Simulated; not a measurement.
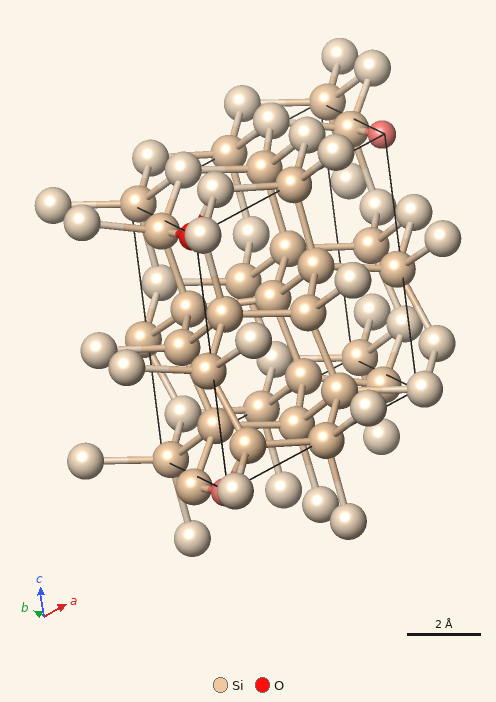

The input geometry (ball-and-stick view of the cell of the calculation, seen slightly off an axis; neighbours outside the cell are drawn fainter). An atom can appear more than once, as a periodic image. Near neighbours in the periodic cell (some may lie outside the picture): Si has 4 Si at 2.31 to 2.38 Å; Si has 1 O at 1.66 to 1.67 Å and 3 Si at 2.31 to 2.33 Å; O has 2 Si at 1.66 to 1.67 Å.

Run report: Si$_{16}$O, molecular dynamics (part 1 of 5)

The run: molecular dynamics of Si$_{16}$O (defect cell, 17 atoms in the cell). Method and program: DFT PBE, scalar-relativistic, plane waves, PAW, PAW set soft_1, spin-polarised.

It belongs to a series of runs on one base structure; here: dynamics from the start.

### Log
```
Warning: md: disabling space-group detection — thermal motion breaks the input geometry's symmetry, so no spatial operation reduces the k-mesh or symmetrises the density; time reversal is kept, so that k and −k are solved as one point where they differ and the mesh holds both, and exact exchange and, on two spinor components, a DFT+U term hold to it where the run has them: on two components no moment then forms, and a state that bears one, which a typed moment (crystal.atoms[].spin; refused beside efield: under a hybrid functional) reaches, can lie lower, under hf by electronvolts; crystal.symmetry.detect: false (a key that needs symmetry detection or time reversal refuses this as the deck is read) with time_reversal: false beside it drops time reversal too
Engine: dft, aarch64-unknown-linux-gnu
Pseudopotentials: kind: paw
Pseudopotential: Si, paw, valence charge 4, recommended cutoff 420 eV (normal), [file]
Pseudopotential: O, paw, valence charge 6, recommended cutoff 420 eV (normal), [file]
Functional definition: PBE
  parameter kappa = 0.804
  parameter beta = 0.06672455060314922
  exchange = pbe_x(kappa = kappa, mu = beta*pi^2/3)
  correlation = pbe_c(beta = beta)
Crystal: 17 atoms, lattice volume = 320.206 Å³
Basis set: ecut = 420 eV, 6231 PW (Γ), exchange–correlation on 108×108×108 points (8 copies of the dense FFT grid, shifted against one another)
Bands: 52, of which v1, the nominal top of the filled ones, is band 35 counted from 1 (34 counted from 0)
Symmetry: 1 space group operations
k-points: 8
Non-local potential: Si, projectors of the file, l = 0: 2, l = 1: 2, l = 2: 1
Non-local potential: O, projectors of the file, l = 0: 2, l = 1: 2, l = 2: 1
PAW form: soft (Blöchl's): semilocal exchange-correlation on the pseudo side does not see the compensation charge
PAW one-centre angular grid: Si, 110 points (default); XC on 64 Gauss nodes
PAW one-centre angular grid: O, 110 points (default); XC on 64 Gauss nodes
Initial density: superposition of atomic densities (chi_scale 0.1, normalization cell, long waves kept (reshape's long-wave potential 0.49 eV rms))
Initial wavefunctions: pseudopotential atomic-orbital guess
Functional: x = pbe(κ = 0.804, μ = 0.2195149727645171), c = pbe(β = 0.06672455060314922)
SCF iter   1: F=—  HF=-10743.770694 eV  |F-HF|=—  |Δ(HF+E_count)|=         —  Δρ=3.62e-2 (↑3.62e-2 ↓3.62e-2)  dr2=2.79e1  dr2_m=0.00e0  M=0.000 μB ∫|m|=0.000 μB  β_m=0.30  ethr=3.10e-3  ⟨swp⟩=10.1  Hψ=2503  notcnv=0  defer=13
preconditioner: auto → Kerker (q_TF=auto, 2.118 Å⁻¹)  [metal: Δε(μ)=0.027 eV  Ē_g=8.281 eV  σ=0.020 eV  W_gap=0.32  n_scr=58 (ndim 8)  ℏωp=17.4 eV  f_vac=0.000  D(μ)=7.95/eV (n_scr^D=58)]
spin=Collinear: Kerker preconditioning applied to the charge; magnetization (m = ρ↑ − ρ↓) channel mixes plain (no charge-response kernel on spin).
SCF iter   2: F=—  HF=-10740.946013 eV  |F-HF|=—  |Δ(HF+E_count)|=    2.82e0  Δρ=2.03e-2 (↑2.03e-2 ↓2.03e-2)  dr2=7.86e0  dr2_m=0.00e0  M=0.000 μB ∫|m|=0.000 μB  β_m=0.40  ethr=3.10e-3  ⟨swp⟩=3.2  Hψ=867  notcnv=0  defer=72
preconditioner: auto → Resta (q_TF=auto, 2.118 Å⁻¹)  ε∞=5.5  [insulator: Δε(μ)=0.310 eV  Ē_g=8.058 eV  σ=0.020 eV  W_gap=1.00  n_scr=58 (ndim 8)  ℏωp=17.1 eV  f_vac=0.000  D(μ)=0.01/eV (n_scr^D=0)  ε∞_Penn≈5.5]
spin=Collinear: Resta preconditioning applied to the charge; magnetization (m = ρ↑ − ρ↓) channel mixes plain (no charge-response kernel on spin).
SCF iter   3: F=—  HF=-10739.637850 eV  |F-HF|=—  |Δ(HF+E_count)|=    1.31e0  Δρ=1.18e-2 (↑1.18e-2 ↓1.18e-2)  dr2=3.17e0  dr2_m=0.00e0  M=0.000 μB ∫|m|=0.000 μB  β_m=0.50  ethr=3.10e-3  ⟨swp⟩=2.5  Hψ=812  notcnv=0  defer=76
SCF iter   4: F=—  HF=-10730.448746 eV  |F-HF|=—  |Δ(HF+E_count)|=    9.19e0  Δρ=1.78e-2 (↑1.40e-2 ↓1.78e-2)  dr2=1.45e0  dr2_m=5.92e-1  M=7.924 μB ∫|m|=7.924 μB  ethr=3.10e-3  ⟨swp⟩=3.4  Hψ=625  notcnv=0  defer=77
Mixer restart at iter 4: flushing history
SCF iter   5: F=—  HF=-10737.838711 eV  |F-HF|=—  |Δ(HF+E_count)|=         —  Δρ=1.42e-2 (↑1.42e-2 ↓1.41e-2)  dr2=2.60e-1  dr2_m=5.57e-1  M=0.246 μB ∫|m|=0.421 μB  β_m=0.50  ethr=2.08e-3  ⟨swp⟩=4.1  Hψ=1497  notcnv=0  defer=126
SCF iter   6: F=—  HF=-10738.576174 eV  |F-HF|=—  |Δ(HF+E_count)|=   7.37e-1  Δρ=8.11e-3 (↑7.09e-3 ↓8.11e-3)  dr2=6.15e-2  dr2_m=1.56e-1  M=0.002 μB ∫|m|=0.210 μB  β_m=0.72  ethr=3.71e-4  ⟨swp⟩=3.1  Hψ=1570  notcnv=0  defer=133
Mixer restart at iter 6: flushing history
SCF iter   7: F=—  HF=-10738.891653 eV  |F-HF|=—  |Δ(HF+E_count)|=         —  Δρ=3.06e-3 (↑3.06e-3 ↓3.06e-3)  dr2=1.10e-1  dr2_m=0.00e0  M=0.000 μB ∫|m|=0.000 μB  β_m=0.72  ethr=8.79e-5  ⟨swp⟩=6.5  Hψ=1368  notcnv=0  defer=75
SCF iter   8: F=—  HF=-10738.884324 eV  |F-HF|=—  |Δ(HF+E_count)|=   7.33e-3  Δρ=2.64e-3 (↑2.64e-3 ↓2.64e-3)  dr2=6.53e-2  dr2_m=0.00e0  M=0.000 μB ∫|m|=0.000 μB  β_m=0.57  ethr=8.79e-5  ⟨swp⟩=3.2  Hψ=976  notcnv=0  defer=75
SCF iter   9: F=—  HF=-10738.869490 eV  |F-HF|=—  |Δ(HF+E_count)|=   1.48e-2  Δρ=2.53e-4 (↑2.53e-4 ↓2.53e-4)  dr2=1.44e-3  dr2_m=0.00e0  M=0.000 μB ∫|m|=0.000 μB  β_m=0.78  ethr=8.79e-5  ⟨swp⟩=2.6  Hψ=689  notcnv=0  defer=75
SCF iter  10: F=—  HF=-10738.870256 eV  |F-HF|=—  |Δ(HF+E_count)|=   7.66e-4  Δρ=3.74e-5 (↑3.74e-5 ↓3.74e-5)  dr2=3.78e-5  dr2_m=0.00e0  M=0.000 μB ∫|m|=0.000 μB  β_m=0.80  ethr=2.06e-6  ⟨swp⟩=2.0  Hψ=679  notcnv=0  defer=75
SCF iter  11: F=—  HF=-10738.870225 eV  |F-HF|=—  |Δ(HF+E_count)|=   3.11e-5  Δρ=1.04e-5 (↑1.04e-5 ↓1.04e-5)  dr2=1.42e-6  dr2_m=0.00e0  M=0.000 μB ∫|m|=0.000 μB  β_m=0.90  ethr=5.40e-8  ⟨swp⟩=2.0  Hψ=551  notcnv=0  defer=75
SCF iter  12: F=-10738.870226 eV  HF=-10738.870226 eV  |F-HF|=1.91e-8  |Δ(HF+E_count)|=   1.18e-6  Δρ=2.18e-6 (↑2.18e-6 ↓2.18e-6)  dr2=9.33e-8  dr2_m=0.00e0  M=0.000 μB ∫|m|=0.000 μB  ethr=1.43e-10  ⟨swp⟩=3.6  Hψ=1593  notcnv=0
SCF 1 converged in 12 iterations: F = -10738.870226 eV  dr2 = 9.33e-8
  greatest PAW one-centre occupation: 0.870 electrons in one spin orbital (limit 2), on the O atom at site 16 (counted from 0), in its partial waves of l = 0
md step     0: t =     0.00 fs  T =  1200.0 K  F+E_penalty+E_count = -10738.87022618 eV  E_kin = 2.481792 eV  conserved = -10736.38843421 eV  (12 SCF iters)
Initial density: handed on by an earlier stage of this run
Initial wavefunctions: those handed on with the density
iter 1 solved again at ethr=9.82e-6 eV; its pass at ethr=3.10e-3 eV (dr2=6.88e-3 eV) is discarded
SCF iter   1: F=—  HF=-10738.838391 eV  |F-HF|=—  |Δ(HF+E_count)|=         —  Δρ=8.01e-4 (↑8.01e-4 ↓8.01e-4)  dr2=9.26e-3  dr2_m=0.00e0  M=0.000 μB ∫|m|=0.000 μB  β_m=0.30  ethr=9.82e-6  ⟨swp⟩=6.5  Hψ=2340  notcnv=0  defer=8
eigensolver tolerance schedule calibrated: the retry pair's looser diagonalisation under-reported the residual by θ = 0.26 (0.10/decade); ethr = c·dr2/N_el runs at the constant in force after the calibration composes with the one it found (an armed cap, an earlier calibration), c = 9.4e-2
preconditioner: auto → Resta (q_TF=auto, 2.118 Å⁻¹)  ε∞=5.5  [insulator: Δε(μ)=0.478 eV  Ē_g=8.073 eV  σ=0.020 eV  W_gap=1.00  n_scr=58 (ndim 8)  ℏωp=17.1 eV  f_vac=0.000  D(μ)=0.00/eV (n_scr^D=0)  ε∞_Penn≈5.5]
spin=Collinear: Resta preconditioning applied to the charge; magnetization (m = ρ↑ − ρ↓) channel mixes plain (no charge-response kernel on spin).
SCF iter   2: F=—  HF=-10738.837165 eV  |F-HF|=—  |Δ(HF+E_count)|=   1.23e-3  Δρ=5.61e-4 (↑5.61e-4 ↓5.61e-4)  dr2=4.06e-3  dr2_m=0.00e0  M=0.000 μB ∫|m|=0.000 μB  β_m=0.60  ethr=9.82e-6  ⟨swp⟩=2.1  Hψ=428  notcnv=0  defer=3
SCF iter   3: F=—  HF=-10738.836412 eV  |F-HF|=—  |Δ(HF+E_count)|=   7.53e-4  Δρ=1.45e-4 (↑1.45e-4 ↓1.45e-4)  dr2=2.49e-4  dr2_m=0.00e0  M=0.000 μB ∫|m|=0.000 μB  β_m=0.59  ethr=5.47e-6  ⟨swp⟩=2.6  Hψ=639  notcnv=0  defer=1
SCF iter   4: F=—  HF=-10738.836379 eV  |F-HF|=—  |Δ(HF+E_count)|=   3.32e-5  Δρ=5.24e-5 (↑5.24e-5 ↓5.24e-5)  dr2=3.82e-5  dr2_m=0.00e0  M=0.000 μB ∫|m|=0.000 μB  β_m=0.65  ethr=3.36e-7  ⟨swp⟩=2.0  Hψ=688  notcnv=0  defer=1
SCF iter   5: F=—  HF=-10738.836339 eV  |F-HF|=—  |Δ(HF+E_count)|=   3.96e-5  Δρ=1.33e-5 (↑1.33e-5 ↓1.33e-5)  dr2=3.64e-6  dr2_m=0.00e0  M=0.000 μB ∫|m|=0.000 μB  β_m=0.77  ethr=5.15e-8  ⟨swp⟩=2.1  Hψ=629  notcnv=0  defer=1
SCF iter   6: F=—  HF=-10738.836340 eV  |F-HF|=—  |Δ(HF+E_count)|=   7.28e-7  Δρ=3.30e-6 (↑3.30e-6 ↓3.30e-6)  dr2=2.14e-7  dr2_m=0.00e0  M=0.000 μB ∫|m|=0.000 μB  β_m=0.89  ethr=4.90e-9  ⟨swp⟩=2.4  Hψ=631  notcnv=0  defer=1
SCF iter   7: F=-10738.836340 eV  HF=-10738.836340 eV  |F-HF|=2.61e-9  |Δ(HF+E_count)|=   1.47e-7  Δρ=5.79e-7 (↑5.79e-7 ↓5.79e-7)  dr2=8.62e-9  dr2_m=0.00e0  M=0.000 μB ∫|m|=0.000 μB  ethr=1.35e-10  ⟨swp⟩=4.0  Hψ=1228  notcnv=0
SCF 2 converged in 7 iterations: F = -10738.836340 eV  dr2 = 8.62e-9
md step     1: t =     1.50 fs  T =  1183.7 K  F+E_penalty+E_count = -10738.83633995 eV  E_kin = 2.448073 eV  conserved = -10736.38826753 eV  (7 SCF iters)
[... from here on the SCF iterations and repeated set-up lines of each step are left out, up to the last step ...]
md step     2: t =     3.00 fs  T =  1136.3 K  F+E_penalty+E_count = -10738.73774023 eV  E_kin = 2.349998 eV  conserved = -10736.38774770 eV  (7 SCF iters)
md step     3: t =     4.50 fs  T =  1061.8 K  F+E_penalty+E_count = -10738.58280804 eV  E_kin = 2.195897 eV  conserved = -10736.38693484 eV  (7 SCF iters)
md step     4: t =     6.00 fs  T =   966.4 K  F+E_penalty+E_count = -10738.38459164 eV  E_kin = 1.998745 eV  conserved = -10736.38591611 eV  (7 SCF iters)
md step     5: t =     7.50 fs  T =   858.1 K  F+E_penalty+E_count = -10738.15936987 eV  E_kin = 1.774722 eV  conserved = -10736.38479896 eV  (7 SCF iters)
md step     6: t =     9.00 fs  T =   745.4 K  F+E_penalty+E_count = -10737.92492741 eV  E_kin = 1.541507 eV  conserved = -10736.38369592 eV  (7 SCF iters)
md step     7: t =    10.50 fs  T =   636.6 K  F+E_penalty+E_count = -10737.69876766 eV  E_kin = 1.316501 eV  conserved = -10736.38271012 eV  (7 SCF iters)
md step     8: t =    12.00 fs  T =   539.2 K  F+E_penalty+E_count = -10737.49647251 eV  E_kin = 1.115195 eV  conserved = -10736.38192729 eV  (7 SCF iters)
md step     9: t =    13.50 fs  T =   459.3 K  F+E_penalty+E_count = -10737.33036803 eV  E_kin = 0.949849 eV  conserved = -10736.38140776 eV  (6 SCF iters)
md step    10: t =    15.00 fs  T =   400.6 K  F+E_penalty+E_count = -10737.20861396 eV  E_kin = 0.828592 eV  conserved = -10736.38117820 eV  (6 SCF iters)
md step    11: t =    16.50 fs  T =   365.1 K  F+E_penalty+E_count = -10737.13480125 eV  E_kin = 0.755028 eV  conserved = -10736.38122812 eV  (6 SCF iters)
md step    12: t =    18.00 fs  T =   352.2 K  F+E_penalty+E_count = -10737.10810306 eV  E_kin = 0.728381 eV  conserved = -10736.38151447 eV  (6 SCF iters)
md step    13: t =    19.50 fs  T =   359.8 K  F+E_penalty+E_count = -10737.12394994 eV  E_kin = 0.744168 eV  conserved = -10736.38196767 eV  (6 SCF iters)
md step    14: t =    21.00 fs  T =   384.5 K  F+E_penalty+E_count = -10737.17510765 eV  E_kin = 0.795262 eV  conserved = -10736.38250498 eV  (6 SCF iters)
md step    15: t =    22.50 fs  T =   422.2 K  F+E_penalty+E_count = -10737.25294470 eV  E_kin = 0.873132 eV  conserved = -10736.38304827 eV  (6 SCF iters)
md step    16: t =    24.00 fs  T =   468.5 K  F+E_penalty+E_count = -10737.34862350 eV  E_kin = 0.969024 eV  conserved = -10736.38354062 eV  (6 SCF iters)
md step    17: t =    25.50 fs  T =   519.7 K  F+E_penalty+E_count = -10737.45397225 eV  E_kin = 1.074809 eV  conserved = -10736.38395627 eV  (6 SCF iters)
md step    18: t =    27.00 fs  T =   572.2 K  F+E_penalty+E_count = -10737.56190743 eV  E_kin = 1.183416 eV  conserved = -10736.38429938 eV  (7 SCF iters)
md step    19: t =    28.50 fs  T =   623.2 K  F+E_penalty+E_count = -10737.66643551 eV  E_kin = 1.288839 eV  conserved = -10736.38458932 eV  (7 SCF iters)
md step    20: t =    30.00 fs  T =   670.1 K  F+E_penalty+E_count = -10737.76240937 eV  E_kin = 1.385911 eV  conserved = -10736.38484627 eV  (6 SCF iters)
md step    21: t =    31.50 fs  T =   710.8 K  F+E_penalty+E_count = -10737.84527283 eV  E_kin = 1.470066 eV  conserved = -10736.38507413 eV  (7 SCF iters)
md step    22: t =    33.00 fs  T =   743.3 K  F+E_penalty+E_count = -10737.91098330 eV  E_kin = 1.537260 eV  conserved = -10736.38526166 eV  (7 SCF iters)
md step    23: t =    34.50 fs  T =   766.0 K  F+E_penalty+E_count = -10737.95617973 eV  E_kin = 1.584131 eV  conserved = -10736.38538992 eV  (7 SCF iters)
md step    24: t =    36.00 fs  T =   777.7 K  F+E_penalty+E_count = -10737.97853642 eV  E_kin = 1.608356 eV  conserved = -10736.38543308 eV  (7 SCF iters)
md step    25: t =    37.50 fs  T =   778.0 K  F+E_penalty+E_count = -10737.97717139 eV  E_kin = 1.609044 eV  conserved = -10736.38537257 eV  (7 SCF iters)
md step    26: t =    39.00 fs  T =   767.4 K  F+E_penalty+E_count = -10737.95297494 eV  E_kin = 1.587067 eV  conserved = -10736.38519870 eV  (7 SCF iters)
md step    27: t =    40.50 fs  T =   747.1 K  F+E_penalty+E_count = -10737.90875404 eV  E_kin = 1.545200 eV  conserved = -10736.38491460 eV  (7 SCF iters)
md step    28: t =    42.00 fs  T =   719.5 K  F+E_penalty+E_count = -10737.84911411 eV  E_kin = 1.488001 eV  conserved = -10736.38454646 eV  (7 SCF iters)
md step    29: t =    43.50 fs  T =   687.3 K  F+E_penalty+E_count = -10737.78002024 eV  E_kin = 1.421368 eV  conserved = -10736.38414157 eV  (7 SCF iters)
md step    30: t =    45.00 fs  T =   653.6 K  F+E_penalty+E_count = -10737.70802426 eV  E_kin = 1.351779 eV  conserved = -10736.38376333 eV  (7 SCF iters)
md step    31: t =    46.50 fs  T =   621.5 K  F+E_penalty+E_count = -10737.63925085 eV  E_kin = 1.285291 eV  conserved = -10736.38347792 eV  (7 SCF iters)
md step    32: t =    48.00 fs  T =   593.1 K  F+E_penalty+E_count = -10737.57837999 eV  E_kin = 1.226544 eV  conserved = -10736.38333065 eV  (7 SCF iters)
md step    33: t =    49.50 fs  T =   569.6 K  F+E_penalty+E_count = -10737.52795536 eV  E_kin = 1.178085 eV  conserved = -10736.38332717 eV  (7 SCF iters)
md step    34: t =    51.00 fs  T =   551.3 K  F+E_penalty+E_count = -10737.48828522 eV  E_kin = 1.140276 eV  conserved = -10736.38343028 eV  (7 SCF iters)
md step    35: t =    52.50 fs  T =   537.6 K  F+E_penalty+E_count = -10737.45797864 eV  E_kin = 1.111802 eV  conserved = -10736.38357729 eV  (7 SCF iters)
md step    36: t =    54.00 fs  T =   527.3 K  F+E_penalty+E_count = -10737.43489634 eV  E_kin = 1.090600 eV  conserved = -10736.38370390 eV  (7 SCF iters)
md step    37: t =    55.50 fs  T =   519.7 K  F+E_penalty+E_count = -10737.41715055 eV  E_kin = 1.074839 eV  conserved = -10736.38376444 eV  (7 SCF iters)
md step    38: t =    57.00 fs  T =   514.3 K  F+E_penalty+E_count = -10737.40382185 eV  E_kin = 1.063622 eV  conserved = -10736.38374296 eV  (6 SCF iters)
md step    39: t =    58.50 fs  T =   511.2 K  F+E_penalty+E_count = -10737.39520402 eV  E_kin = 1.057236 eV  conserved = -10736.38365685 eV  (6 SCF iters)
md step    40: t =    60.00 fs  T =   511.0 K  F+E_penalty+E_count = -10737.39254331 eV  E_kin = 1.056891 eV  conserved = -10736.38355198 eV  (6 SCF iters)
md step    41: t =    61.50 fs  T =   514.5 K  F+E_penalty+E_count = -10737.39735259 eV  E_kin = 1.064052 eV  conserved = -10736.38348945 eV  (6 SCF iters)
md step    42: t =    63.00 fs  T =   522.0 K  F+E_penalty+E_count = -10737.41048234 eV  E_kin = 1.079531 eV  conserved = -10736.38352773 eV  (6 SCF iters)
md step    43: t =    64.50 fs  T =   533.1 K  F+E_penalty+E_count = -10737.43122250 eV  E_kin = 1.102600 eV  conserved = -10736.38370273 eV  (6 SCF iters)
md step    44: t =    66.00 fs  T =   546.6 K  F+E_penalty+E_count = -10737.45676039 eV  E_kin = 1.130466 eV  conserved = -10736.38401071 eV  (6 SCF iters)
md step    45: t =    67.50 fs  T =   560.1 K  F+E_penalty+E_count = -10737.48225759 eV  E_kin = 1.158346 eV  conserved = -10736.38440357 eV  (7 SCF iters)
md step    46: t =    69.00 fs  T =   570.7 K  F+E_penalty+E_count = -10737.50161009 eV  E_kin = 1.180215 eV  conserved = -10736.38479853 eV  (6 SCF iters)
md step    47: t =    70.50 fs  T =   575.4 K  F+E_penalty+E_count = -10737.50870415 eV  E_kin = 1.190030 eV  conserved = -10736.38510363 eV  (7 SCF iters)
md step    48: t =    72.00 fs  T =   572.1 K  F+E_penalty+E_count = -10737.49880720 eV  E_kin = 1.183096 eV  conserved = -10736.38524465 eV  (7 SCF iters)
md step    49: t =    73.50 fs  T =   559.5 K  F+E_penalty+E_count = -10737.46973118 eV  E_kin = 1.157221 eV  conserved = -10736.38517806 eV  (7 SCF iters)
```

The PBE dynamics run behind this (17 atoms in its input) took 14 min (wall time) on one thread of Arm Neoverse V2, with a peak memory of 0.62 GiB. The command was `dft run input.yaml --threads 1 --pin off --max-ram 3072MiB --backend cpu --events-out ev --progress --plain --runs-dir out`. The host was shared, so the time is rough. The program was a development build.
